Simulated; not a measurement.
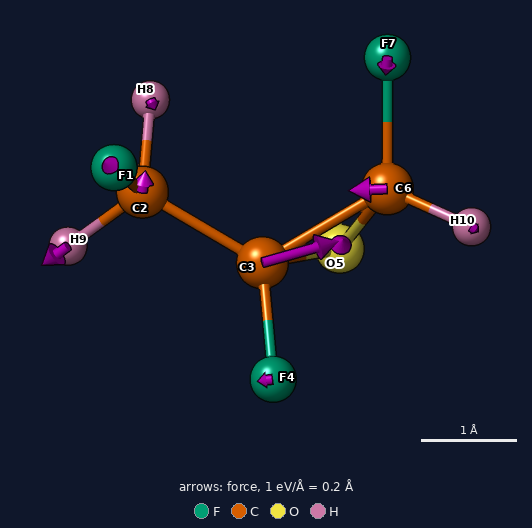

Starting geometry of C3H3F3O (coarse preliminary run) with the computed forces as purple arrows. The picture is a ball-and-stick view, seen face on.

The start comes from a force field.

The calculation used RKS PBE-D4/def2-SVP.

Input
```yaml
crystal:
  periodic: [false, false, false]
  atoms:
    - {symbol: F, position_ang: [-1.680700, 0.031400, 1.155200]}
    - {symbol: C, position_ang: [-1.096500, 0.565200, 0.042700]}
    - {symbol: C, position_ang: [-0.100300, -0.408400, -0.413800]}
    - {symbol: F, position_ang: [-0.442900, -1.635300, -0.854300]}
    - {symbol: O, position_ang: [1.031300, 0.152100, -1.153500]}
    - {symbol: C, position_ang: [1.313100, -0.346300, 0.164400]}
    - {symbol: F, position_ang: [1.626400, 0.560800, 1.161300]}
    - {symbol: H, position_ang: [-0.626900, 1.556700, 0.303100]}
    - {symbol: H, position_ang: [-1.839100, 0.734400, -0.695500]}
    - {symbol: H, position_ang: [1.898800, -1.261800, 0.293500]}
basis:
  gaussian: {orbitals: def2-SVP}
hamiltonian: {xc: pbe, dispersion: d4}
relax: {f_tol: 0.03, max_steps: 200}
```

Command:
```bash
dft run in.yaml --threads 4 --pin off --events-out ev --progress --plain --max-ram 10444MiB
```

What follows when this structure is relaxed?

Answer. It isn't relaxed: the largest force vector, on C3, is 4.33 eV/Å. The final displacements follow the starting forces only in part (cosine between the two patterns 0.32). The atom that moves furthest after the best rigid fit is F1 (0.19 Å). By element the largest moves are F 0.19 Å, H 0.12 Å, C 0.10 Å, O 0.04 Å. Near-neighbour distances that change, for instance: C3–C6 1.528 → 1.467 Å, C2–H9 1.061 → 1.114 Å, C3–O5 1.464 → 1.416 Å, C2–C3 1.466 → 1.509 Å. Among the angles between lasting bonds that change: C2–C3–F4 122.3° → 112.7°, F4–C3–C6 113.3° → 118.7°, C2–C3–C6 118.9° → 124.1°. Over 6 geometry steps the energy falls by 7.92 kcal/mol. Largest force component: 4.3 eV/Å at the start, 0.026 eV/Å at the end. The run took 26 s on 4 threads of Intel Xeon @ 2.50GHz (shared host).
